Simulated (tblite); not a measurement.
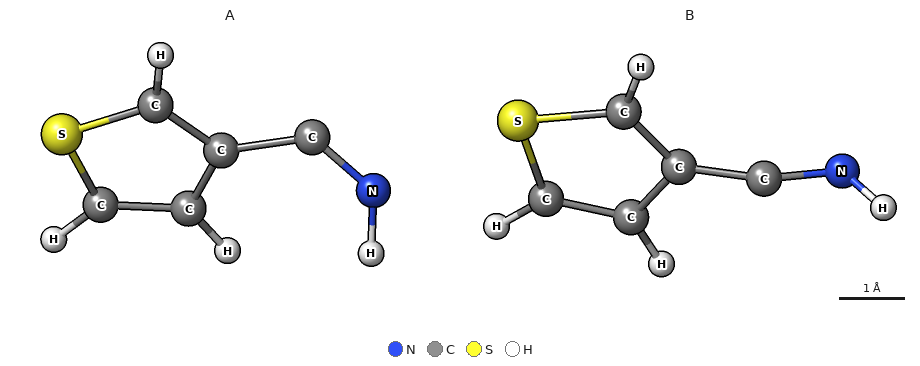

Two geometries of C5H4NS (multiplicity 2), drawn at one scale. One is the start of a relaxation, the other its converged end. The picture is a ball-and-stick view, seen from a free direction.

Method: GFN2-xTB geometry optimisation, gas phase in tblite. 

Q: Which of the two is the end point?

A: Structure B is the relaxed one. The atom that moves furthest after the best rigid fit is an H atom (1.33 Å). Largest moves by element: H 1.33 Å, C 0.67 Å, N 0.34 Å, S 0.22 Å. Near-neighbour distances that change, for instance: C–S 1.620 → 1.729 Å, C–S 1.608 → 1.717 Å, C–C 1.456 → 1.349 Å, C–C 1.364 → 1.443 Å. Bond angles that change, for instance: N–C–C 127.6° → 160.9°, C–N–H 128.7° → 122.3°, C–C–H 132.9° → 127.9°. Over 66 geometry steps the energy falls by 25.7 kcal/mol. The run took 0.34 s on 1 thread of Arm Neoverse V1, with other jobs on the host.
